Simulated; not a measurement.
# What SiHg2 (model cell, started as antifluorite) distorts into

Wanted: the energy along a soft mode of SiHg2 (model cell, started as antifluorite) and the structure at the end.

Program: an electronic-structure code. Level of theory: DFT PBEsol, scalar-relativistic, plane waves, PAW. Results are calculated unless marked as measured.

The structure was built from a prototype and need not be the compound's stable phase.

## 1. Set-up

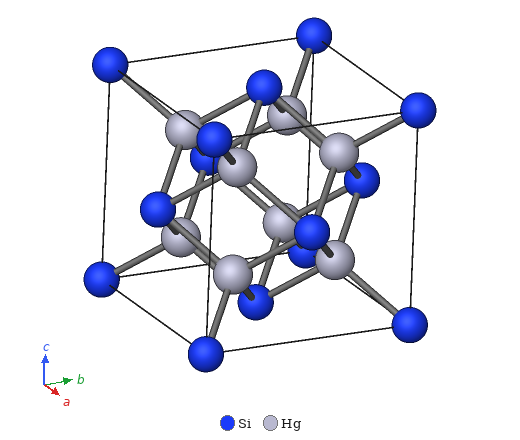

The starting structure, seen slightly off an axis (silicon blue, mercury light grey). This picture shows the conventional cell, with its axes. Some periodic images of atoms are drawn too.

## 2. Phonons on a q mesh

The cell comes from relaxations at this level that are not shown. Stability and thermal properties need the whole zone. Linear response on a 4×4×4 q mesh gives force constants as far as a supercell of that size would.

input.yaml reads:

```yaml
crystal:
  lattice:
    - [0.0, 3.2133606144, 3.2133606144]
    - [3.2133606144, 0.0, 3.2133606144]
    - [3.2133606144, 3.2133606144, 0.0]
  atoms:
    - { symbol: Si, position: [0.0, 0.0, 0.0] }
    - { symbol: Hg, position: [0.25, 0.25, 0.25] }
    - { symbol: Hg, position: [0.75, 0.75, 0.75] }
kpoints:
  mp_grid: { grid: [12, 12, 12] }
hamiltonian:
  xc: pbesol
scf:
  occupations: { method: methfessel_paxton, width: 0.15 }
output:
  eigenvalues: true
phonons:
  method: dfpt
  qmesh: [4, 4, 4]
  temperatures: { t_max: 1000, t_step: 50 }
  qpath:
    path:
      - [[0.0, 0.0, 0.0], [0.5, 0.0, 0.5], [0.625, 0.25, 0.625]]
      - [[0.375, 0.375, 0.75], [0.0, 0.0, 0.0], [0.5, 0.5, 0.5], [0.5, 0.25, 0.75], [0.5, 0.0, 0.5]]
    npoints: 10
```

Launch:

```sh
$ dft run input.yaml --threads 4 --pin off --max-ram 7168MiB --backend cpu --events-out ev --progress --plain --runs-dir out
```

Numbers of over 12 decimals in the logs are rounded to 6 here.

Log:

```text
Warning: phonons: the dynamical matrix that this run interpolates holds no multipole term above the dipole-dipole one, and a site of this crystal is no centre of inversion, so its interpolated transverse optical and acoustic branches and sound speeds can stay off near Gamma, and the density of states and the thermodynamics with them. What a run solves at a wave vector of phonons.qpoints, Gamma apart, where the deck admits one, is free of this, and under fd what a larger phonons.supercell samples
Engine: dft, aarch64-unknown-linux-gnu
Pseudopotentials: kind: paw
Pseudopotential: Si, paw, valence charge 4, recommended cutoff 420 eV (normal), Si.paw
Pseudopotential: Hg, paw, valence charge 20, recommended cutoff 420 eV (normal), Hg.paw
Functional definition: PBEsol
  exchange = pbesol_x
  correlation = pbesol_c
Crystal: 3 atoms, lattice volume = 66.360 Å³
Basis set: ecut = 420 eV, 1291 PW (Γ), exchange–correlation on 64×64×64 points (8 copies of the dense FFT grid, shifted against one another)
Bands: 27, of which v1, the nominal top of the filled ones, is band 22 counted from 1 (21 counted from 0)
Symmetry: 48 space group operations
k-points: 72 of 1728
Non-local potential: Si, projectors of the file, l = 0: 2, l = 1: 2, l = 2: 2
Non-local potential: Hg, projectors of the file, l = 0: 3, l = 1: 2, l = 2: 2, l = 3: 1
PAW form: soft (Blöchl's): semilocal exchange-correlation on the pseudo side does not see the compensation charge
PAW frozen core: Si, regenerated for the run's functional, and the local potential with it (the file was generated under x = pbe(κ = 0.804, μ = 0.219515), c = pbe(β = 0.066725))
PAW frozen core: Hg, regenerated for the run's functional, and the local potential with it (the file was generated under x = pbe(κ = 0.804, μ = 0.219515), c = pbe(β = 0.066725))
PAW one-centre angular grid: Si, 110 points (default); XC on 64 Gauss nodes
PAW one-centre angular grid: Hg, 590 points (default); XC on 64 Gauss nodes
Initial density: superposition of atomic densities (neutral atoms: chi_scale 0, normalization atom), corrected by the library's trained network
Initial wavefunctions: pseudopotential atomic-orbital guess
Functional: x = pbesol(κ = 0.804, μ = 0.123457), c = pbesol(β = 0.046)
SCF iter   1: F=—  HF=-27956.717046 eV  |F-HF|=—  |Δ(HF+E_count)|=         —  Δρ=4.48e-3  dr2=1.96e-2  ethr=1.77e-3  ⟨swp⟩=5.1  Hψ=7678  notcnv=0
preconditioner: auto → Kerker (q_TF=auto, 2.548 Å⁻¹)  [metal: Δε(μ)=0.061 eV  Ē_g=10.356 eV  σ=0.150 eV  W_gap=0.33  n_scr=14 (ndim 8)  ℏωp=24.1 eV  f_vac=0.053  D(μ)=0.83/eV (n_scr^D=0)]
SCF iter   2: F=—  HF=-27956.714092 eV  |F-HF|=—  |Δ(HF+E_count)|=   2.95e-3  S|Δr|=    0.00e0  Δρ=2.52e-3  dr2=7.79e-3  ethr=4.47e-5  ⟨swp⟩=2.2  Hψ=3205  notcnv=0
SCF iter   3: F=—  HF=-27956.711645 eV  |F-HF|=—  |Δ(HF+E_count)|=   2.45e-3  S|Δr|=    0.00e0  Δρ=5.09e-4  dr2=4.73e-4  ethr=1.77e-5  ⟨swp⟩=2.0  Hψ=2596  notcnv=0
SCF iter   4: F=—  HF=-27956.711607 eV  |F-HF|=—  |Δ(HF+E_count)|=   3.78e-5  S|Δr|=    0.00e0  Δρ=2.48e-4  dr2=8.78e-5  ethr=1.08e-6  ⟨swp⟩=2.0  Hψ=2165  notcnv=0
SCF iter   5: F=—  HF=-27956.711652 eV  |F-HF|=—  |Δ(HF+E_count)|=   4.53e-5  S|Δr|=    0.00e0  Δρ=8.68e-5  dr2=9.62e-6  ethr=2.00e-7  ⟨swp⟩=2.0  Hψ=2589  notcnv=0
SCF iter   6: F=—  HF=-27956.711679 eV  |F-HF|=—  |Δ(HF+E_count)|=   2.68e-5  S|Δr|=    0.00e0  Δρ=1.79e-5  dr2=1.60e-7  ethr=2.19e-8  ⟨swp⟩=2.0  Hψ=2873  notcnv=0
SCF iter   7: F=—  HF=-27956.711675 eV  |F-HF|=—  |Δ(HF+E_count)|=   3.63e-6  S|Δr|=    0.00e0  Δρ=4.70e-6  dr2=1.02e-8  ethr=3.64e-10  ⟨swp⟩=2.0  Hψ=2924  notcnv=0
SCF iter   8: F=—  HF=-27956.711675 eV  |F-HF|=—  |Δ(HF+E_count)|=   2.81e-8  S|Δr|=    0.00e0  Δρ=7.31e-7  dr2=3.06e-10  ethr=2.32e-11  ⟨swp⟩=2.0  Hψ=2895  notcnv=0
SCF iter   9: F=—  HF=-27956.711675 eV  |F-HF|=—  |Δ(HF+E_count)|=   1.73e-9  S|Δr|=    0.00e0  Δρ=2.29e-7  dr2=2.86e-11  ethr=1.00e-12  ⟨swp⟩=2.0  Hψ=2913  notcnv=0
SCF iter  10: F=-27956.711675 eV  HF=-27956.711675 eV  |F-HF|=3.64e-12  |Δ(HF+E_count)|=  4.00e-11  S|Δr|=    0.00e0  Δρ=4.54e-8  dr2=1.24e-12  ethr=1.00e-12  ⟨swp⟩=7.6  Hψ=8598  notcnv=0
SCF 1 converged in 10 iterations: F = -27956.711675 eV  dr2 = 1.24e-12
  greatest PAW one-centre occupation: 1.000 electrons in one spin orbital (limit 2), on the Hg atom at site 2 (counted from 0), in its partial waves of l = 0
Initial density: read from a saved state, or passed on in memory by an earlier SCF of this step, an earlier step, the calling program or the single point that the run made first
iter 1 solved again at ethr=2.88e-8 eV; its pass at ethr=3.10e-3 eV (dr2=1.27e-5 eV) is discarded
SCF iter   1: F=—  HF=-27956.711674 eV  |F-HF|=—  |Δ(HF+E_count)|=         —  Δρ=3.71e-7  dr2=7.93e-11  ethr=2.88e-8  ⟨swp⟩=3.6  Hψ=12979  notcnv=0
eigensolver tolerance schedule: the retry pair's looser diagonalisation over-reported the residual by 159781.36 of it (diagonalisation noise at an unbounded share of the residual, at the tolerance the schedule requests for it); recorded, not acted on — ethr = c·dr2/N_el stays at c = 1.0e-1
preconditioner: auto → Kerker (q_TF=auto, 2.548 Å⁻¹)  [metal: Δε(μ)=0.040 eV  Ē_g=10.361 eV  σ=0.150 eV  W_gap=0.22  n_scr=14 (ndim 8)  ℏωp=24.1 eV  f_vac=0.047  D(μ)=0.84/eV (n_scr^D=0)]
SCF iter   2: F=—  HF=-27956.711675 eV  |F-HF|=—  |Δ(HF+E_count)|=   1.95e-6  S|Δr|=    0.00e0  Δρ=2.46e-7  dr2=3.21e-11  ethr=1.00e-12  ⟨swp⟩=3.1  Hψ=4528  notcnv=0
SCF iter   3: F=—  HF=-27956.711675 eV  |F-HF|=—  |Δ(HF+E_count)|=  1.46e-11  S|Δr|=    0.00e0  Δρ=1.51e-7  dr2=1.24e-11  ethr=1.00e-12  ⟨swp⟩=1.0  Hψ=1944  notcnv=0
SCF iter   4: F=-27956.711675 eV  HF=-27956.711675 eV  |F-HF|=7.28e-12  |Δ(HF+E_count)|=    0.00e0  S|Δr|=    0.00e0  Δρ=5.94e-8  dr2=1.99e-12  ethr=1.00e-12  ⟨swp⟩=3.0  Hψ=4787  notcnv=0
SCF 2 converged in 4 iterations: F = -27956.711675 eV  dr2 = 1.99e-12
phonons: the bands overlap, so this run is a metal and interpolates without the dipole-dipole term. If the crystal is really an insulator or semiconductor, its LO-TO splitting is missing
NSCF: frozen V_eff on 72 k-points
NSCF: frozen V_eff on 163 k-points
DFPT response loops at q = (0, 0, 0) (fractional): preconditioner auto → Kerker (q_TF=auto, 2.548 Å⁻¹) (partly filled bands, converged f_vac=0.047); β = 1.00, the filter's whole step (`scf.mixing.beta` (0.50) is not read by the response loops under this deck's `scf.mixing.preconditioner`; to damp them name `kerker` or `kerker_dos`, under which they read `scf.mixing.beta`, and type it under 1.00, their step now; both keys bind the ground state too); Broyden in place of MSR1
NSCF: frozen V_eff on 1872 k-points
DFPT response loops at q = (0, 0, 0.25) (fractional): mixed as the last ones told, above
NSCF: frozen V_eff on 952 k-points
DFPT response loops at q = (0, 0, -0.5) (fractional): mixed as the last ones told, above
NSCF: frozen V_eff on 1020 k-points
DFPT response loops at q = (0, 0.25, 0.25) (fractional): mixed as the last ones told, above
NSCF: frozen V_eff on 3456 k-points
DFPT response loops at q = (0, 0.25, -0.5) (fractional): mixed as the last ones told, above
phonons.qmesh, q = [0.0000, 0.2500, -0.5000]: its response loops start from zero, take more passes and end by a threshold: the memory limit or budget leaves too little room for the subspace of the ground state's own states beside the solves, or none could be made (phonons.method)
NSCF: frozen V_eff on 1872 k-points
DFPT response loops at q = (0, 0.25, -0.25) (fractional): mixed as the last ones told, above
NSCF: frozen V_eff on 560 k-points
DFPT response loops at q = (0, -0.5, -0.5) (fractional): mixed as the last ones told, above
NSCF: frozen V_eff on 1020 k-points
DFPT response loops at q = (0.25, -0.5, -0.25) (fractional): mixed as the last ones told, above
SCF converged after 10 iterations
Stability not checked: this state was not tested for a lower state beside it, because cold or Methfessel-Paxton smearing, or corrected tetrahedra, fill the levels in a way that the test cannot read (fill_not_monotonic; see scf.lower_state_search)
Free energy (F): -27956.711675 eV
Harris-Foulkes:  -27956.711675 eV  (|F-HF|=3.64e-12)
Internal energy: -27956.712741 eV  (E = F + TS)
E sigma→0 (E₀):  -27956.711942 eV
Entropy (-TS):   0.001065 eV (0.355 meV/atom)
Fermi energy:    12.714249 eV
--- Per-component energies (eV) ---
  E_band       = -850.539575
  E_kinetic    = 1246.834300
  E_local      = -5851.782814  (includes V_loc(G=0)·N_el)
  E_nonlocal   = 176.093240
  E_hartree    = 2518.582448
  E_xc         = -493.322696
  E_vxc        = -571.193546  (∫ρ·V_xc dr)
  E_paw        = -20098.360375  (= ΣΔE_a)
  E_vpaw       = -887.657541  (= ΣTr[D̂ρ^β])
  E_aug_tail   = 0.001807  (compensation charges beyond the density's cutoff)
  E_ewald      = -5455.447514
  E_core_change = 0.688863  (= ΣΔE_core)
  E_smearing   = 0.001065  (= −TS)
  E_closure    = -0.000000  (closes the sum)
  Σ components = -27956.711675   (vs F -27956.711675, Δ=0.00e0)
--- Band table (eV; the first three rows and the last of 72) ---
  k-point 0: bands = [... 18 lower, 6.5067, 12.4238, 14.0733, 14.0733, 14.0733, 14.1928, 14.5612, 14.5612, ... 1 higher]
  k-point 1: bands = [... 18 lower, 6.4611, 12.0668, 12.9251, 13.7863, 13.7863, 14.3940, 14.9084, 14.9084, ... 1 higher]
  k-point 2: bands = [... 18 lower, 6.3316, 10.8411, 12.3060, 13.4270, 13.4270, 15.0619, 15.4060, 15.4060, ... 1 higher]
  k-point 71: bands = [... 18 lower, 7.2118, 8.1361, 8.1361, 9.4246, 15.2887, 15.2887, 16.7049, 17.1861, ... 1 higher]
--- Phonons (Γ-DFPT): 2 representative perturbations + reference (Σ response iterations 6) ---
  ASR residual: 2.912e-5 → 0.000e0 eV/Å²; symmetrization residual: 7.688e-6 eV/Å²
  ASR residual per site (eV/Å²): 1.58e-5 2.91e-5 2.91e-5
  Γ frequencies (cm⁻¹): 0.00 0.00 0.00 71.52 71.52 71.52 127.02 127.02 127.02
--- Phonons (arbitrary-q DFPT): 8 irreducible q on the 4×4×4 mesh ---
  q = [0.0000, 0.0000, 0.0000] (star 1, of the zone-centre solve; hermiticity 6.76e-6, symmetrization 2.95e-12): 0.00 0.00 0.00 71.52 71.52 71.52 127.02 127.02 127.02
  q = [0.0000, 0.0000, 0.2500] (star 8, 2 solved perturbations on 936 of 1728 k-point pairs; hermiticity 1.44e-6, symmetrization 6.50e-12): 20.26 20.26 51.28 60.90 66.97 66.97 145.93 145.93 179.86
  q = [0.0000, 0.0000, -0.5000] (star 4, 2 solved perturbations on 476 of 1728 k-point pairs; hermiticity 1.75e-5, symmetrization 1.74e-5): 28.09 28.09 35.96 63.97 63.97 70.49 162.57 162.57 214.13
  q = [0.0000, 0.2500, 0.2500] (star 6, 4 solved perturbations in 1608 linear systems a pass and spin channel, the states on 510 of 1728 k-point pairs; hermiticity 2.98e-6, symmetrization 1.27e-12): 18.18 18.18 57.93 58.47 58.47 64.30 160.62 160.62 174.58
  q = [0.0000, 0.2500, -0.5000] (star 24, 4 solved perturbations in 5328 linear systems a pass and spin channel, the states on 1728 of 1728 k-point pairs; hermiticity 1.08e-5, symmetrization 3.22e-12): 24.24 28.05 33.82 52.46 56.06 77.28 175.55 187.75 206.81
  q = [0.0000, 0.2500, -0.2500] (star 12, 4 solved perturbations in 2892 linear systems a pass and spin channel, the states on 936 of 1728 k-point pairs; hermiticity 2.41e-6, symmetrization 4.86e-13): 26.39 34.63 37.98 60.36 61.46 69.22 170.52 191.12 201.90
  q = [0.0000, -0.5000, -0.5000] (star 3, 4 solved perturbations in 886 linear systems a pass and spin channel, the states on 280 of 1728 k-point pairs; hermiticity 2.57e-6, symmetrization 1.61e-8): -14.32 32.40 32.40 37.77 37.77 86.17 182.18 182.18 215.17
  q = [0.2500, -0.5000, -0.2500] (star 6, 4 solved perturbations in 1544 linear systems a pass and spin channel, the states on 510 of 1728 k-point pairs; hermiticity 3.83e-5, symmetrization 1.91e-5): -15.39 40.11 45.41 45.41 47.17 80.58 203.20 205.31 205.31
  sum rule: each row above includes the acoustic sum rule's correction from the zone centre's row sums; it moved no ω² by more than (0.39 cm⁻¹)²
  mesh force constants: q→R imaginary residual 5.64e-18; ASR residual 2.912e-5 → 0.000e0 eV/Å²; symmetrization residual 4.885e-15 eV/Å²
  interpolated dispersion: 62 rows × 9 modes
  density of states and harmonic sums: on the 20×20×20 q-mesh, interpolated from the force constants of a 4×4×4 supercell (no non-analytic term)
  largest difference from the sums on the solved wave vectors: F 2.22e-2 eV, S 2.69e-5 and C_V 4.72e-6 eV/K
  zero-point energy: 0.051096 eV/cell   skipped modes (ω ≤ 0): 41, of them read as no rigid motion or as one in doubt: 38 (1.324e-1 modes/cell left out, lowest -16.05 cm⁻¹)   left out of the sums: 1.48e-2 of the cell's modes: C_V's classical limit lies that fraction below 3 k_B per atom; for a crystal, a wire or a layer, F and S can be off by more, and a phonons.interpolated_qmesh denser along its periods is the remedy for the sampling
```

Run time: 20 min. Hardware: 4 threads of Arm Neoverse V1, shared host; peak memory 4.4 GiB.

Numbers from this step:

- volume per atom: 22.12 Å³
- gap on the k-mesh: 0 eV
- sum-rule residual before enforcement: 2.91e-5 eV/Å²
- lowest frequency on the path: -16.05 cm⁻¹
- point group: m-3m
- highest frequency on the path or at a solved wavevector: 215.2 cm⁻¹
- highest optical mode at the zone centre (no LO-TO term): 127.0 cm⁻¹
- lowest optical zone-centre mode: 71.52 cm⁻¹
- lowest mode on the q mesh (acoustic modes at Γ apart): -15.39 cm⁻¹

Frequencies (cm⁻¹) solved at each irreducible wavevector; negative means imaginary. Frequencies by wavevector, by row:

```tsv
q in reciprocal lattice units	star	mode 1	mode 2	mode 3	mode 4	mode 5	mode 6	mode 7	mode 8	mode 9
0 0 0	1	0	0	0	71.5	71.5	71.5	127	127	127
0 0 0.25	8	20.3	20.3	51.3	60.9	67	67	145.9	145.9	179.9
0 0 -0.5	4	28.1	28.1	36	64	64	70.5	162.6	162.6	214.1
0 0.25 0.25	6	18.2	18.2	57.9	58.5	58.5	64.3	160.6	160.6	174.6
0 0.25 -0.5	24	24.2	28.1	33.8	52.5	56.1	77.3	175.6	187.8	206.8
0 0.25 -0.25	12	26.4	34.6	38	60.4	61.5	69.2	170.5	191.1	201.9
0 -0.5 -0.5	3	-14.3	32.4	32.4	37.8	37.8	86.2	182.2	182.2	215.2
0.25 -0.5 -0.25	6	-15.4	40.1	45.4	45.4	47.2	80.6	203.2	205.3	205.3
```

Interpolated from a 4×4×4 q mesh. Phonon branches along the path, in cm⁻¹:

```tsv
point	branch 1	branch 2	branch 3	branch 4	branch 5	branch 6	branch 7	branch 8	branch 9
Γ	0	0	0	72	72	72	127	127	127
X	-14	32	32	38	38	86	182	182	215
U	-12	32	36	48	51	82	183	206	208
jump to K	-12	32	36	48	51	82	183	206	208
Γ	0	0	0	72	72	72	127	127	127
L	28	28	36	64	64	70	163	163	214
W	-15	40	45	45	47	81	203	205	205
X	-14	32	32	38	38	86	182	182	215
```

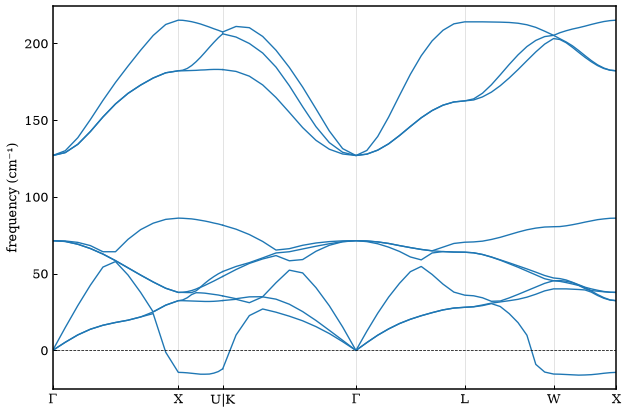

Phonon branches along the path.

Symmetry leaves 8 wavevectors to solve. The lowest mode among them, the acoustic zeros apart, lies at q = (0.25, -0.5, -0.25) and is imaginary, 15.4i cm⁻¹, so the energy falls along it.

[end of part 1 of 2]

[Logs are printed without paths, hosts, clocks, repeated set-up lines and the standing remarks that a program may print on its own settings, such as how far it seeks lower states.]

[Hosts, paths, dates, database ids (printed as entryN), source tags and the programs' standing remarks are cut or masked in the printed files.]
